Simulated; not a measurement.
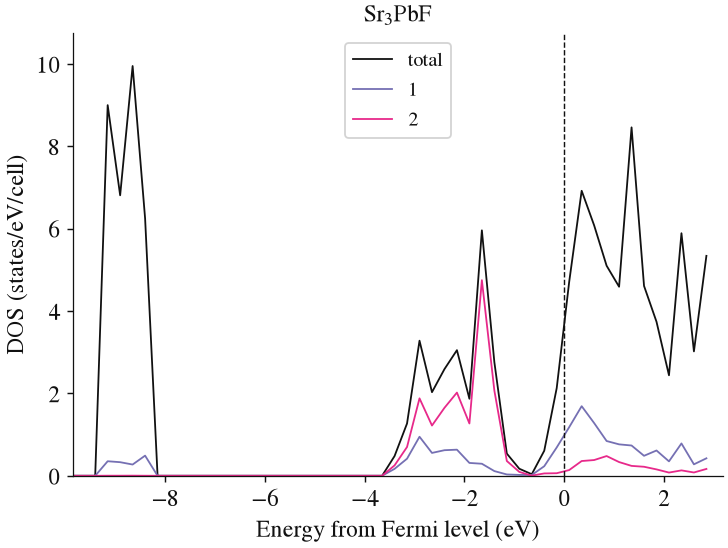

Density of states. Energies are counted from the Fermi level. The partial curves are projected on Löwdin-orthogonalised atomic shells; they sum to less than the total at higher energies, where shells without a projector contribute.

Calculation on Sr3PbF, space group Pm-3m, 5 atoms in the cell, a structure borrowed from another compound.

Computed with an electronic-structure code: DFT with PBE, PAW plane waves, no spin polarisation, 7×7×7 k mesh, 420 eV cutoff, Fermi-Dirac smearing of 0.019 eV.

Question: The numbered curves are projections. Which is which? The candidates: Pb 6p, Sr 5s.

Answer: 1 is Sr 5s; 2 is Pb 6p.

Question: What is the density of states at the Fermi level?

Answer: It is a metal. The density of states at the Fermi level isn't well fixed here: it changes fast, and within 0.3 eV it runs from 1.2 to 6.5 per eV and cell.

The structure was built from a prototype or by substitution, so it need not be a known phase. The electron count is odd and the run has no spin polarisation, so a magnetic state may lie lower. Spin-orbit coupling is left out, which matters for Pb.

The run behind this (5 atoms in its input) needed 42 s (wall time) on one thread (processor not recorded). The program was a development build.
